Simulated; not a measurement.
# Zr/ScN/Zr, plane by plane

A film of ScN between Zr on both sides, with empty space beyond the electrodes. The atoms were relaxed with PBE.

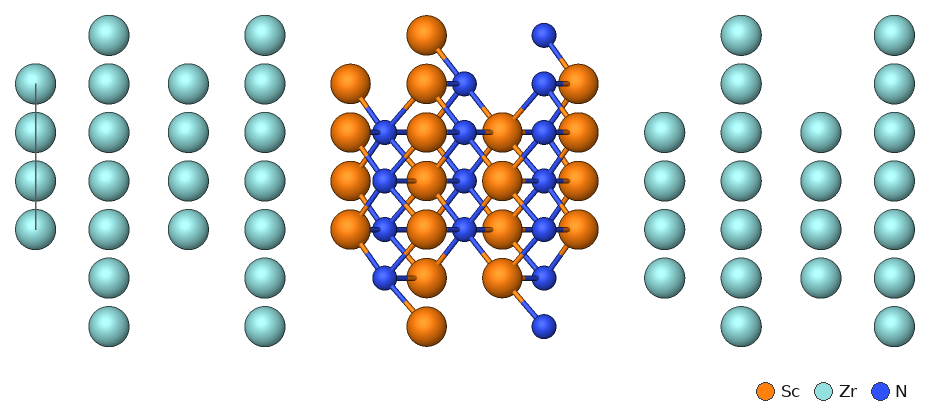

ScN has the rock-salt structure here. Left to right the picture shows four planes of Zr, seven planes that each hold Sc or N, and four planes of Zr. From its first to its last plane the ScN film measures 7.58 Å. Next to it the electrodes' nearest planes stand 2.85 Å away on the left and 2.87 Å on the right. To share one net in the plane, the materials are stretched (+) or compressed (−) along the interface: ScN by +1.1 %.

| plane | atoms | distance to the next (Å) |
| --- | --- | --- |
| 1 | 1 Zr | 2.44 |
| 2 | 1 Zr | 2.64 |
| 3 | 1 Zr | 2.55 |
| 4 | 1 Zr | 2.85 |
| 5 | 1 Sc | 1.14 |
| 6 | 1 N | 1.39 |
| 7 | 1 Sc | 1.26 |
| 8 | 1 N | 1.26 |
| 9 | 1 Sc | 1.39 |
| 10 | 1 N | 1.14 |
| 11 | 1 Sc | 2.87 |
| 12 | 1 Zr | 2.55 |
| 13 | 1 Zr | 2.65 |
| 14 | 1 Zr | 2.44 |
| 15 | 1 Zr |  |

Measured cost: 39 s on 4 threads of Arm Neoverse V2, shared host (relaxation of atoms, PBE, Zr8Sc4N3, 15 atoms, k-mesh 8×8×1, cutoff 420 eV).
